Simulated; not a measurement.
# Screened interactions in MoBr2 (1T sheet)

Wanted: the parameters of a Hubbard-Kanamori model for MoBr2 (1T sheet).

Program: an electronic-structure code. Level of theory: non-magnetic PBEsol, then constrained RPA, plane waves, PAW. Results are calculated unless marked as measured.

**1. Set-up**

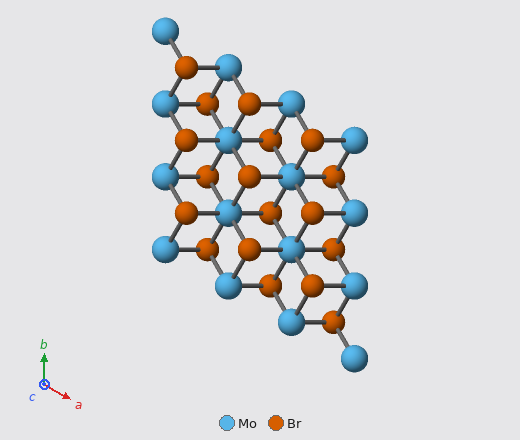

The starting structure, seen from above (molybdenum blue, bromine orange). 3×3×1 cells are drawn. Some periodic images of atoms are drawn too.

The cell holds 3 atoms: 1 Mo and 2 Br. Cell: a = 3.298 Å, b = 3.298 Å, c = 30.253 Å, α = 90.0°, β = 90.0°, γ = 120.0°. Vacuum lies along c.

The structure was relaxed with PBEsol. The structure was generated from a model, not taken from a measurement. The runs that relaxed it are not among those shown. The program's search for lower electronic states was switched off, so nothing shows that the state found is the lowest. The default PAW set here is soft_2. Its files were made with PBE. The Coulomb interaction is cut off across the vacuum.

**2. PBEsol bands and orbital weights**

This step: DFT, PBEsol, plane waves, PAW.

Contents of input.yaml:

```yaml
crystal:
  lattice:
    - [0.0, 2.3323613, 2.3323613]
    - [2.3323613, -2.3323613, 0.0]
    - [17.46662, 17.46662, -17.46662]
  atoms:
    - { symbol: Mo, position: [0.0, 0.0, 0.3177617107] }
    - { symbol: Br, position: [0.3333333333, 0.6666666667, 0.3760534113] }
    - { symbol: Br, position: [0.6666666667, 0.3333333333, 0.2594700101] }
  periodic: [true, true, false]
kpoints:
  mp_grid: { grid: [9, 9, 1] }
  band_path:
    path:
      - [0.0, 0.0, 0.0]
      - [0.5, 0.0, 0.0]
      - [0.33333333, 0.33333333, 0.0]
      - [0.0, 0.0, 0.0]
    npoints: 10
hamiltonian:
  xc: pbesol
scf:
  occupations: { method: gaussian, width: 0.08 }
  n_extra_bands: 19
  max_iter: 150
  lower_state_search: "off"
output:
  eigenvalues: true
  forces: true
  stress: true
  fatbands: true
  write_density: true
  write_potential: true
  elf: true
  volumetric_format: npy
```

Run with:

```sh
$ dft run input.yaml --threads 8 --pin off --max-ram 14745MiB --backend cpu --events-out ev --progress --plain --runs-dir out
```

Numbers of over 12 decimals in the logs are rounded to 6 here.

What it wrote:

```text
scf.n_extra_bands = 19 over 14 filled bands (N_el = 28.0): the run solves 33 bands
Engine: dft, aarch64-unknown-linux-gnu
Pseudopotentials: kind: paw
Pseudopotential: Mo, paw, valence charge 14, recommended cutoff 420 eV (normal), Mo.paw
Pseudopotential: Br, paw, valence charge 7, recommended cutoff 420 eV (normal), Br.paw
Functional definition: PBEsol
  exchange = pbesol_x
  correlation = pbesol_c
Crystal: 3 atoms, lattice volume = 285.050 Å³
Basis set: ecut = 420 eV, 5693 PW (Γ), exchange–correlation on 48×48×432 points (8 copies of the dense FFT grid, shifted against one another)
Bands: 33, of which v1, the nominal top of the filled ones, is band 14 counted from 1 (13 counted from 0)
Symmetry: 12 space group operations
Space group: P-3m1 (ITA 164), of the structure as read, at distance tolerance 6.6e-5 Å
k-points: 12 of 81
Non-local potential: Mo, projectors of the file, l = 0: 3, l = 1: 2, l = 2: 2, l = 3: 1
Non-local potential: Br, projectors of the file, l = 0: 2, l = 1: 2, l = 2: 2
PAW form: soft (Blöchl's): semilocal exchange-correlation on the pseudo side does not see the compensation charge
PAW frozen core: Mo, regenerated for the run's functional, and the local potential with it (the file was generated under x = pbe(κ = 0.804, μ = 0.219515), c = pbe(β = 0.066725))
PAW frozen core: Br, regenerated for the run's functional, and the local potential with it (the file was generated under x = pbe(κ = 0.804, μ = 0.219515), c = pbe(β = 0.066725))
PAW one-centre angular grid: Mo, 590 points (default); XC on 64 Gauss nodes
PAW one-centre angular grid: Br, 110 points (default); XC on 64 Gauss nodes
Initial density: superposition of atomic densities (neutral atoms: chi_scale 0, normalization atom), corrected by the library's trained network
Initial wavefunctions: pseudopotential atomic-orbital guess
Functional: x = pbesol(κ = 0.804, μ = 0.123457), c = pbesol(β = 0.046)
SCF iter   1: F=—  HF=-10370.856199 eV  |F-HF|=—  |Δ(HF+E_count)|=         —  Δρ=2.59e-3  dr2=5.07e-2  ethr=1.77e-3  ⟨swp⟩=12.7  Hψ=3522  notcnv=0  defer=98
preconditioner: auto → LDOS  [metal: Δε(μ)=0.034 eV  Ē_g=13.930 eV  σ=0.080 eV  W_gap=0.23  n_scr=16 (ndim 8)  ℏωp=9.8 eV  f_vac=0.749  D(μ)=3.00/eV (n_scr^D=12)  β→1.0]
SCF iter   2: F=—  HF=-10370.850353 eV  |F-HF|=—  |Δ(HF+E_count)|=   5.85e-3  Δρ=1.72e-3  dr2=5.89e-3  ethr=1.81e-4  ⟨swp⟩=3.5  Hψ=806  notcnv=0  defer=153
SCF iter   3: F=—  HF=-10370.849523 eV  |F-HF|=—  |Δ(HF+E_count)|=   8.30e-4  Δρ=7.34e-4  dr2=2.00e-3  ethr=2.10e-5  ⟨swp⟩=3.0  Hψ=577  notcnv=0  defer=153
SCF iter   4: F=—  HF=-10370.849028 eV  |F-HF|=—  |Δ(HF+E_count)|=   4.95e-4  Δρ=1.61e-4  dr2=1.22e-4  ethr=7.14e-6  ⟨swp⟩=2.8  Hψ=456  notcnv=0  defer=153
SCF iter   5: F=—  HF=-10370.849018 eV  |F-HF|=—  |Δ(HF+E_count)|=   1.02e-5  Δρ=4.34e-5  dr2=2.06e-5  ethr=4.35e-7  ⟨swp⟩=2.8  Hψ=458  notcnv=0  defer=153
SCF iter   6: F=—  HF=-10370.849006 eV  |F-HF|=—  |Δ(HF+E_count)|=   1.16e-5  Δρ=1.35e-5  dr2=7.21e-7  ethr=7.35e-8  ⟨swp⟩=3.1  Hψ=492  notcnv=0  defer=153
iter 7 met the thresholds in force, and the SCF goes on: an eigenvalue changes by 12.66 meV, over its tolerance of 10.00 meV (output.eigenvalues, Limitations)
SCF iter   7: F=-10370.849007 eV  HF=-10370.849007 eV  |F-HF|=1.60e-7  |Δ(HF+E_count)|=   6.80e-7  Δρ=3.63e-6  dr2=4.58e-8  ethr=3.57e-10  ⟨swp⟩=33.3  Hψ=5533  notcnv=0
SCF iter   8: F=-10370.849007 eV  HF=-10370.849007 eV  |F-HF|=9.69e-9  |Δ(HF+E_count)|=   1.74e-7  Δρ=8.52e-7  dr2=1.63e-9  ethr=1.64e-10  ⟨swp⟩=18.1  Hψ=3175  notcnv=0
SCF 1 converged in 8 iterations: F = -10370.849007 eV  dr2 = 1.63e-9
  greatest PAW one-centre occupation: 0.999 electrons in one spin orbital (limit 2), on the Mo atom at site 0 (counted from 0), in its partial waves of l = 0
NSCF: frozen V_eff on 31 k-points
SCF converged after 8 iterations
an eigenvalue changed by more than its tolerance at an iteration that met the thresholds in force, so the SCF went on 1 time: the last check found none over its tolerance
Free energy (F): -10370.849007 eV
Harris-Foulkes:  -10370.849007 eV  (|F-HF|=9.69e-9)
Internal energy: -10370.838690 eV  (E = F + TS)
E sigma→0 (E₀):  -10370.843848 eV
Entropy (-TS):   -0.010317 eV (-3.439 meV/atom)
Fermi energy:    -3.679346 eV
--- Per-component energies (eV) ---
  E_band       = -580.103368
  E_kinetic    = 710.545811
  E_local      = -46727.601164  (includes V_loc(G=0)·N_el)
  E_nonlocal   = 288.024754
  E_hartree    = 22877.067929
  E_xc         = -705.238180
  E_vxc        = -436.003060  (∫ρ·V_xc dr)
  E_paw        = -7550.387050  (= ΣΔE_a)
  E_vpaw       = -169.204810  (= ΣTr[D̂ρ^β])
  E_aug_tail   = 0.000025  (compensation charges beyond the density's cutoff)
  E_ewald      = 20736.355345
  E_core_change = 0.393840  (= ΣΔE_core)
  E_smearing   = -0.010317  (= −TS)
  E_closure    = -0.000000  (closes the sum)
  Σ components = -10370.849007   (vs F -10370.849007, Δ=0.00e0)
--- Forces (eV/Å), atoms counted from 1 ---
  atom   1  Mo    -0.00000000     0.00000000     0.00000000
  atom   2  Br    -0.00812742    -0.00812742     0.00812742
  atom   3  Br     0.00812742     0.00812742    -0.00812742
  max |Σ_I F_I| component: 0.00e0 eV/Å
--- 2D stress c σ (N/m, compression-positive) ---
       -0.120180       0.060090      -0.060090
        0.060090      -0.120180      -0.060090
       -0.060090      -0.060090      -0.120180
  P = ½ c Tr σ = -0.1803 N/m
--- Band table (eV; the first three rows and the last of 12) ---
  k-point 0: bands = [... 10 lower, -6.1629, -6.1629, -5.7611, -4.6580, -4.6580, -2.5286, -2.5286, -1.0907 (-1.0909°), ... 15 higher]
  k-point 1: bands = [... 10 lower, -7.2746, -6.5219, -5.5829, -4.5831, -4.3193, -2.8813, -2.5204, -0.6400 (-0.6405°), ... 15 higher]
  k-point 2: bands = [... 10 lower, -8.0819, -6.9995, -5.7099, -4.3698, -3.7809, -2.8947, -2.4252, 0.1514 (0.1506°), ... 15 higher]
  k-point 11: bands = [... 10 lower, -9.2002, -9.2002, -4.1458, -4.1458, -3.2872, -2.0263, -2.0263, 1.1760, ... 15 higher]
  ° read free of the cell's end (the report's vacuum.weakly_bound_levels)
  °? not known for the slab's own: over its row's bound_up_to_ev there, or no deeper under its free states than its continued_xc_part_ev in size
```

Run time: 4.3 s. Hardware: 8 threads of Arm Neoverse V2, shared host; peak memory 0.77 GiB.

In the SCF lines HF is the Harris–Foulkes energy and dr2 the Hartree energy of the density residual, in eV; the loop may stop once dr2 is under the threshold and the program's other checks hold. Hψ counts applications of the Hamiltonian.

Electronic bands along the path, in eV, zero at the Fermi level:

| point | band 11 | band 12 | band 13 | band 14 | band 15 | band 16 | band 17 | band 18 |
| --- | --- | --- | --- | --- | --- | --- | --- | --- |
| Γ | -2.48 | -2.48 | -2.08 | -0.98 | -0.98 | 1.15 | 1.15 | 2.59 |
| M | -4.96 | -3.69 | -2.77 | 0.86 | 1.01 | 1.48 | 2.32 | 3.41 |
| K | -5.52 | -5.52 | -0.47 | -0.47 | 0.39 | 1.65 | 1.65 | 4.86 |
| Γ | -2.48 | -2.48 | -2.08 | -0.98 | -0.98 | 1.15 | 1.15 | 2.59 |

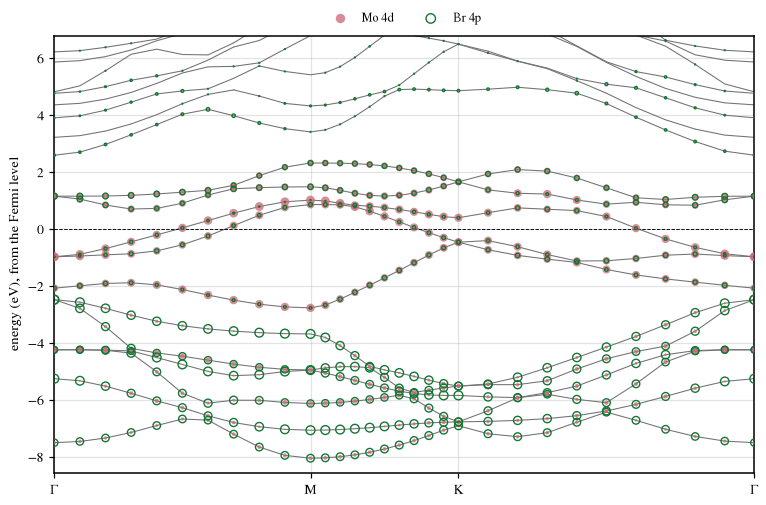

Electronic bands along the path; dots are coloured as in the legend, and their area grows with the weight.

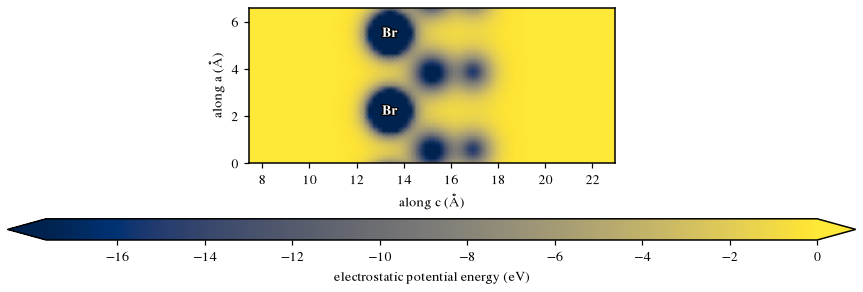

Electrostatic potential energy in the ca plane at fractional y = 0.333, with atoms of Br within 0.2 Å of it. With pseudopotentials it is smooth inside the atoms' cores, unlike the true potential. The far vacuum is left out of the map.

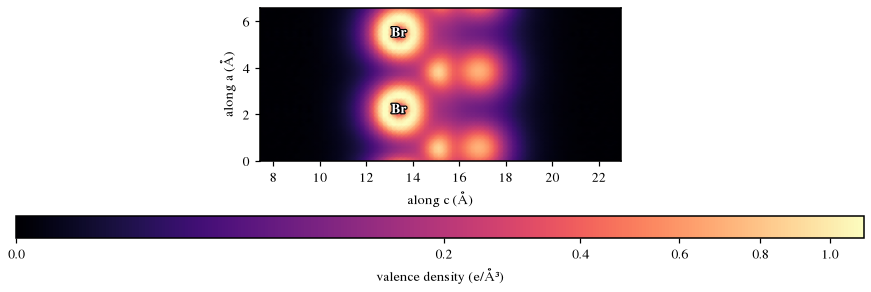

Valence density in the ca plane at fractional y = 0.333, with atoms of Br within 0.2 Å of it. It is the smooth field of the valence electrons, not physical close to the nuclei. The colour scale is stretched toward low values. The far vacuum is left out of the map.

**3. Constrained RPA: Mo t2g, bands v2 to c1, 6×6×1 mesh, medium accuracy**

Constrained RPA screens the interaction with every transition except those inside the target bands, which a later many-body model would treat itself.

This step: constrained RPA on PBEsol, plane waves, PAW.

input.yaml, the sections that differ from step 2:

```yaml
kpoints:
  mp_grid: { grid: [9, 9, 1] }
output:
  crpa:
    kmesh: [6, 6, 1]
    target_bands: [v2, c1]
    projections: [{ species: Mo, l: d, shell: 4, orbitals: [dxz, dyz, dxy] }]
  local_orbitals:
    kmesh: [12, 12, 1]
    orbitals: [{ species: Mo, l: d, shell: 4, orbitals: [dxz, dyz, dxy] }]
    window: { bands: [v2, c1] }
    seedname: lo
# crystal, hamiltonian, scf: as in step 2
```

What it wrote:

```text
[...]
Crystal: 3 atoms, lattice volume = 285.050 Å³
Basis set: ecut = 420 eV, 5693 PW (Γ)
Bands: 33, of which v1, the nominal top of the filled ones, is band 14 counted from 1 (13 counted from 0)
Symmetry: 12 space group operations
[...]
k-points: 12 of 81
[...]
SCF iter   1: F=—  HF=-10370.856278 eV  |F-HF|=—  |Δ(HF+E_count)|=         —  Δρ=2.59e-3  dr2=5.07e-2  ethr=1.77e-3  ⟨swp⟩=12.7  Hψ=3522  notcnv=0  defer=98
[...]
SCF iter   7: F=-10370.849033 eV  HF=-10370.849033 eV  |F-HF|=1.18e-7  |Δ(HF+E_count)|=   7.62e-7  Δρ=3.62e-6  dr2=4.71e-8  ethr=3.57e-10  ⟨swp⟩=21.1  Hψ=3729  notcnv=0
SCF 1 converged in 7 iterations: F = -10370.849033 eV  dr2 = 4.71e-8
[...]
NSCF: frozen V_eff on 22 k-points
[...]
cRPA screening: q 1/36
cRPA screening: q 2/36
cRPA screening: q 8/36 (q-point 3)
cRPA screening: q 14/36 (q-point 4)
cRPA screening: q 17/36 (q-point 8)
cRPA screening: q 23/36 (q-point 9)
cRPA screening: q 35/36 (q-point 15)
SCF converged after 7 iterations
Free energy (F): -10370.849033 eV
[...]
Internal energy: -10370.838715 eV  (E = F + TS)
E sigma→0 (E₀):  -10370.843874 eV
Entropy (-TS):   -0.010318 eV (-3.439 meV/atom)
Fermi energy:    -3.679534 eV
[...]
--- Band table (eV; the first three rows and the last of 12) ---
  k-point 0: bands = [... 10 lower, -6.1630, -6.1630, -5.7613, -4.6582, -4.6582, -2.5287, -2.5287, -1.0909, ... 15 higher]
  k-point 1: bands = [... 10 lower, -7.2747, -6.5220, -5.5831, -4.5832, -4.3195, -2.8815, -2.5205, -0.6403, ... 15 higher]
  k-point 2: bands = [... 10 lower, -8.0820, -6.9997, -5.7101, -4.3700, -3.7811, -2.8949, -2.4253, 0.1510, ... 15 higher]
  k-point 11: bands = [... 10 lower, -9.2003, -9.2003, -4.1460, -4.1460, -3.2874, -2.0265, -2.0265, 1.1759, ... 15 higher]
  the weakly bound empty levels are not read free of the cell's end (no_gap_told)
--- cRPA (band scheme, projected local orbitals): target bands 13..15 (1-based), 3 Wannier function(s), 6×6×1 mesh, 30 bands' worth read of 35 solved, ecut_chi 136.0 eV, v(q+G=0) probe_charge, pair densities all_electron ---
  χ-basis size per q: N_G = 1015..1053
  window electrons = 4.0000, filled by tetrahedron_uncorrected; constrained ε̄⁻¹(q = 0, 0) head = 0.559434; min gauge Gram eig = 0.4431
  Kanamori averages over each shell's own Wannier functions (sites counted from 0, functions from 1):
    Site 0, 4D, 3 of 5 d orbitals (Wannier functions 1, 2, 3; wannier90's mr 2, 3, 5):
      screened: U = 2.3684 eV, U' = 1.8680 eV, J = 0.2284 eV
      screened, to within: U = 4.6e-3 eV, U' = 4.6e-3 eV, J = 4.1e-4 eV
      bare: V = 9.9252 eV, V' = 9.1778 eV, J = 0.3473 eV
  Hermiticity witness max|P − P†| over intra, direct and exchange elements: 9.77e-15 eV (screened), 3.62e-17 eV (bare)
  Reality witness max|Im| over intra, direct and exchange elements: 1.49e-16 eV (screened), 7.83e-17 eV (bare)
```

It took 35 s on 8 threads; peak memory 2.5 GiB; 4.2 min of CPU time.

This step gave:

- U: 2.368 eV
- U prime (inter-orbital): 1.868 eV
- J: 0.2284 eV
- bare V: 9.925 eV
- bare J: 0.3473 eV
- stated bound on U: 0.004575 eV
- U over bare V: 0.2386
- electrons in the window: 4.000
- head of the constrained inverse dielectric matrix: 0.5594
- least eigenvalue of the projection's overlap: 0.4431
- target functions: 3
- bands in the sums: 30
- r.m.s. miss of the model bands: 0.005017 eV
- width of the target bands: 3.786 eV
- weight of the projected orbitals in the window: 0.8228

On the Mo t2g shell, screening brings the on-site interaction from 9.9 eV down to U = 2.37 eV.

Kanamori averages over each shell's functions. Crpa shells, by row:

| site | element | shell | orbitals | U (eV) | U' (eV) | J (eV) | bare V (eV) | bare V' (eV) | bare J (eV) | bound on U (eV) |
| --- | --- | --- | --- | --- | --- | --- | --- | --- | --- | --- |
| 1 | Mo | 4D | 3 | 2.368 | 1.868 | 0.2284 | 9.925 | 9.178 | 0.3473 | 0.004575 |

Density-density elements U_iijj, eV. U matrix, by row:

| orbital | Mo1 dxz | Mo1 dyz | Mo1 dxy |
| --- | --- | --- | --- |
| Mo1 dxz | 2.368 | 1.868 | 1.868 |
| Mo1 dyz | 1.868 | 2.368 | 1.868 |
| Mo1 dxy | 1.868 | 1.868 | 2.368 |

Exchange elements U_ijji, eV. J matrix, by row:

| orbital | Mo1 dxz | Mo1 dyz | Mo1 dxy |
| --- | --- | --- | --- |
| Mo1 dxz | - | 0.228 | 0.228 |
| Mo1 dyz | 0.228 | - | 0.228 |
| Mo1 dxy | 0.228 | 0.228 | - |

Projected local orbitals of the target window. Electronic bands along the path, in eV, zero at the Fermi level; # counts the bands kept:

| point | #1 | #2 | #3 |
| --- | --- | --- | --- |
| Γ | -2.08 | -0.98 | -0.98 |
| M | -2.77 | 0.86 | 1.01 |
| K | -0.47 | -0.47 | 0.39 |
| Γ | -2.08 | -0.98 | -0.98 |

The same for Kohn-Sham, solved directly:

| point | #1 | #2 | #3 |
| --- | --- | --- | --- |
| Γ | -2.08 | -0.98 | -0.98 |
| M | -2.77 | 0.86 | 1.01 |
| K | -0.47 | -0.47 | 0.39 |
| Γ | -2.08 | -0.98 | -0.98 |

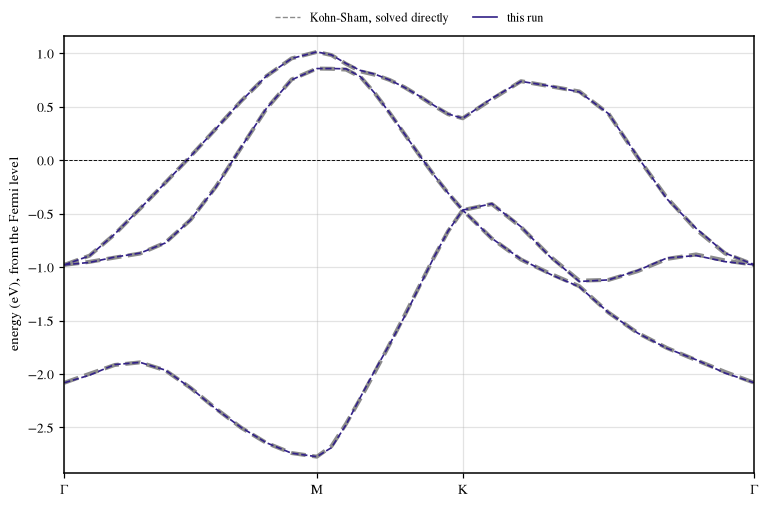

Electronic bands along the path; dashed: Kohn-Sham, solved directly.

Onsite levels, by row:

| orbital | level less Fermi level (eV) |
| --- | --- |
| Mo1 dxz | -0.563 |
| Mo1 dyz | -0.563 |
| Mo1 dxy | -0.563 |

Largest distinct elements between sites. Hoppings, by row:

| from | to | cell | distance (Å) | t (eV) |
| --- | --- | --- | --- | --- |
| Mo1 dxy | Mo1 dxy | 0 1 0 | 3.298 | -0.6991 |
| Mo1 dxz | Mo1 dxz | 0 -1 0 | 3.298 | 0.1589 |
| Mo1 dyz | Mo1 dxy | -1 -1 0 | 3.298 | 0.0953 |
| Mo1 dyz | Mo1 dxy | 0 -1 0 | 3.298 | 0.0563 |
| Mo1 dxz | Mo1 dxz | 3 3 0 | 9.895 | -0.0292 |
| Mo1 dxy | Mo1 dxz | -1 1 0 | 5.713 | -0.0261 |
| Mo1 dxz | Mo1 dyz | 0 2 0 | 6.597 | -0.0159 |
| Mo1 dyz | Mo1 dyz | 4 0 0 | 13.19 | -0.0156 |
| Mo1 dyz | Mo1 dyz | -3 -2 0 | 8.727 | -0.0125 |
| Mo1 dyz | Mo1 dyz | 0 2 0 | 6.597 | 0.0118 |
| Mo1 dxy | Mo1 dxz | 2 3 0 | 8.727 | 0.0111 |
| Mo1 dxy | Mo1 dxy | 4 2 0 | 11.43 | -0.0109 |

(Part 1 of 3 ends here.)

[Paths, hosts, dates, memory and timing lines, banners, echoed tables and standing remarks are left out of the program output.]

[Logs are printed without paths, hosts, clocks, repeated set-up lines and the standing remarks that a program may print on its own settings, such as how far it seeks lower states.]

[Runs of the session that timed out or met a known fault of the program may be left out.]

[Hosts, paths, dates, database ids (printed as entryN), source tags and the programs' standing remarks are cut or masked in the printed files.]
